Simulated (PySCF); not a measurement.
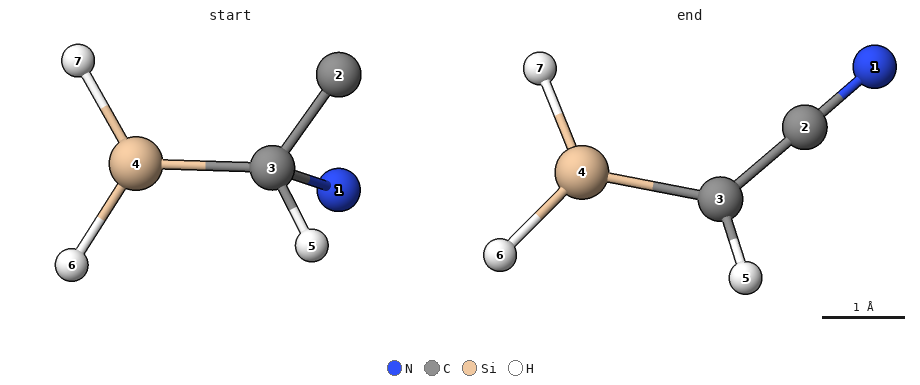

The structure of C2H3NSi before (left) and after (right) a relaxation, at one scale.

A ball-and-stick model, seen face on.

It is one of the separated reactants of a reaction.

Level of theory: PySCF 2.14.0, RKS PBE-D4/def2-SVP, density fitting. 

Describe what moved and what it gained.

After 47 geometry steps the energy has fallen by 203.3 kcal/mol. The largest move after the best rigid fit is that of N1, 1.81 Å. By element the largest moves are N 1.81 Å, C 0.89 Å, H 0.67 Å, Si 0.21 Å. Some distances before and after: N1–H5 1.567 → 3.245 Å, N1–Si4 2.636 → 3.856 Å, N1–C3 1.460 → 2.591 Å, N1–C2 1.891 → 1.179 Å. New bonds form, among them: N1–C2 (1.89 → 1.18 Å). Bonds break, among them: N1–C3 (1.46 → 2.59 Å).

Run time: the PySCF run behind this (7 atoms in its input) took 3.4 min of wall time on 2 threads of virtual AMD Turin. The host was shared with other jobs, which can slow a run.
